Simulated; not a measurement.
# Cd³⁺ in [Ar] 3d10 4s2 4p5.5 4d9 4f0.5: an all-electron calculation

What are the levels of the cadmium ion Cd3+, how large are its shells, and how does its energy divide?

Method: scalar-relativistic Kohn-Sham, SCAN, spin-polarised, spherical densities, finite nucleus; open shells are filled with parallel spins first. Code: a radial shooting solver on a logarithmic mesh, Libxc functionals.

**1. Starting point**

- element: cadmium (Z = 48)
- charge: +3
- electrons: 45
- configuration: [Ar] 3d10 4s2 4p5.5 4d9 4f0.5
- nuclear rms radius: 4.6087 fm

In the logs a row gives level, spin channel, occupation and eigenvalue; Etot, Ekin, Encl (electron-nucleus), Eh (Hartree) and Exc are energies, all in hartree; err is the last residual, it the number of iterations.

**2. The calculation**

Settings of this run:

```text
Z 48
configuration [Ar] 3d10 4s2 4p5.5 4d9 4f0.5
relativity scalar-relativistic
functional scan,scan
spin polarised
nucleus finite rms 4.6087 fm
c 137.035999084
```

The program printed:

```text
1s      1   1.0000        -978.26027150
2s      1   1.0000        -147.16734721
2p      1   3.0000        -132.08703029
3s      1   1.0000         -28.94975349
3p      1   3.0000         -23.95802414
3d      1   5.0000         -16.18176366
4s      1   1.0000          -5.56569761
4p      1   3.0000          -4.07867261
4d      1   5.0000          -1.90927031
4f      1   0.5000          -0.40667901
1s      2   1.0000        -978.25442910
2s      2   1.0000        -147.15533039
2p      2   3.0000        -132.07418171
3s      2   1.0000         -28.94178975
3p      2   3.0000         -23.94741253
3d      2   5.0000         -16.16603383
4s      2   1.0000          -5.49086444
4p      2   2.5000          -4.00604054
4d      2   4.0000          -1.84614513
4f      2   0.0000          -0.35584637
Etot -5591.562488736943
Ekin 5818.635322355762
Encl -13450.664492115331
Eh 2194.306352219719
Exc -153.83967119709277
err 1.62012481013931e-06
it 14
```

**3. Shells**

Radial moments (bohr):

```
  level  occupation  energy (eV)      <r>  outermost maximum (interpolated)  90 % within  nodes
  1s up           1       -26620  0.03040                            0.0197       0.0546      0
1s down           1       -26620  0.03040                            0.0197       0.0546      0
  2s up           1      -4004.6   0.1316                             0.111        0.203      1
2s down           1      -4004.3   0.1316                             0.111        0.203      1
  2p up           3      -3594.3   0.1149                            0.0890        0.187      0
2p down           3      -3593.9   0.1149                            0.0890        0.187      0
  3s up           1      -787.76   0.3573                             0.323        0.526      2
3s down           1      -787.55   0.3574                             0.323        0.526      2
  3p up           3      -651.93   0.3565                             0.317        0.536      1
3p down           3      -651.64   0.3564                             0.317        0.536      1
  3d up           5      -440.33   0.3346                             0.266        0.528      0
3d down           5      -439.90   0.3345                             0.266        0.528      0
  4s up           1      -151.45   0.8748                             0.796         1.26      3
4s down           1      -149.41   0.8752                             0.796         1.27      3
  4p up           3      -110.99   0.9470                             0.843         1.39      2
4p down         2.5      -109.01   0.9483                             0.843         1.39      2
  4d up           5      -51.954    1.163                             0.958         1.79      1
4d down           4      -50.236    1.172                             0.959         1.81      1
  4f up         0.5      -11.066    4.138                              3.73         6.29      0
```

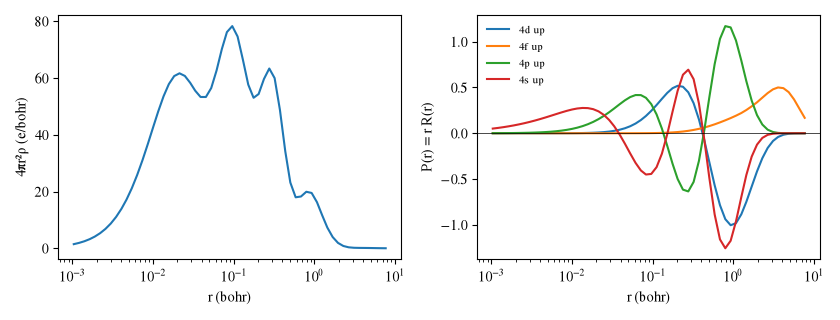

Radial density (left) and radial functions of outer levels (right).

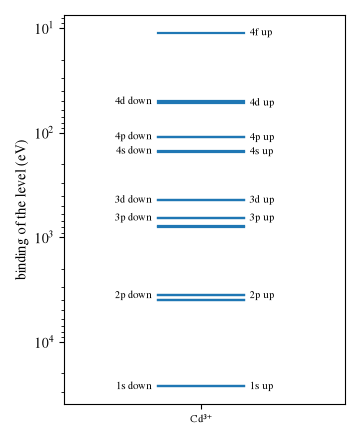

Level scheme on a logarithmic scale; filled levels blue, empty ones red.

Radial Coulomb (F) and exchange (G) integrals, eV:

```
integral  shells  value
      F0  4f, 4f  5.914
      F2  4f, 4f  2.974
      F4  4f, 4f  1.916
      F6  4f, 4f  1.396
      F0  4f, 4d  7.835
      F2  4f, 4d  1.595
      F4  4f, 4d  0.716
      G1  4f, 4d  1.151
      G3  4f, 4d  0.658
      G5  4f, 4d  0.449
```

X-ray form factor f at sin θ/λ (1/Å): 0.05: 44.40, 0.15: 40.85, 0.25: 35.87, 0.4: 28.55, 0.6: 22.08, 1: 15.68, 1.5: 10.08.

**4. What came out**

```
                        quantity                   value
                    total energy     -5591.56249 hartree
exchange-correlation share of it                  2.75 %
                            −T/E                  1.0406
          highest occupied level       4f up, -11.066 eV
    most extended occupied level  4f up, <r> = 4.14 bohr
 radius at density 0.001 e/bohr³               3.43 bohr
    maxima of the radial density                       4
```

What this shows: The radial density shows 4 maxima for 4 occupied principal shells. Relativity lifts −T/E to 1.041. This is not the tabulated ground configuration, so its levels and sizes aren't those of the ground state, and no measured value stands beside it.

The run behind this took 0.22 s of wall time on one thread (processor not recorded).
